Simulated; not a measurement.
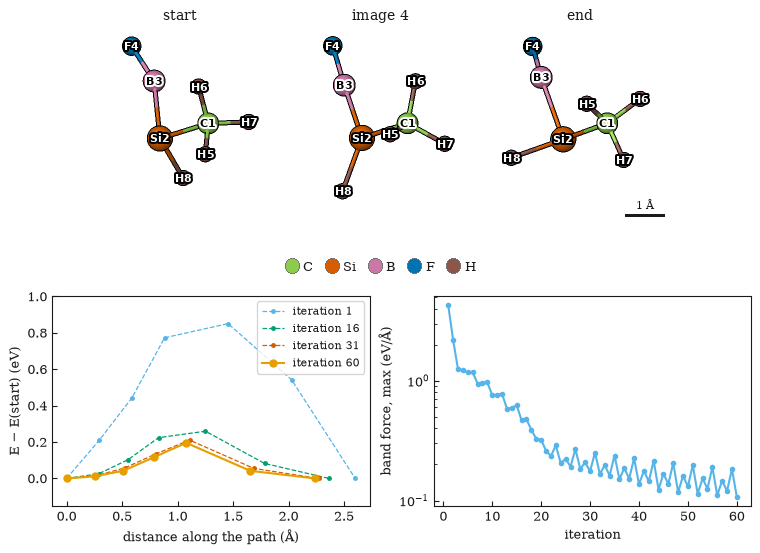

A search for the minimum-energy path of CH$_{4}$BFSi by the nudged elastic band. Images are numbered from 0 (start) to 6 (end). The plot follows the band through its iterations. The picture is a ball-and-stick view, seen from a free direction.

Computed with an electronic-structure code, RKS PBE0/def2-SVP. Run with 5 movable images; climbing image; force threshold 0.03 eV/Å; iteration limit 60; optimiser L-BFGS; largest step 0.02 Å; starting path through a guess of the saddle point.

How did the profile develop, and is the result final?

Answer. The result isn't final. The band hadn't converged when the run stopped after 60 iterations. The largest component of the band force went from 4.3 to 0.11 eV/Å. The barrier read from it is provisional, though the highest image hardly moved in the last two iterations. The step length is far from the usual. The first iteration put the highest image at 0.851 eV. The barrier is about 0.196 eV in both directions, with image 4 at the top; the ends have the same energy.

The run took 9.8 min on 1 thread of Arm Neoverse V2, with other jobs on the host, peak memory 0.15 GiB.
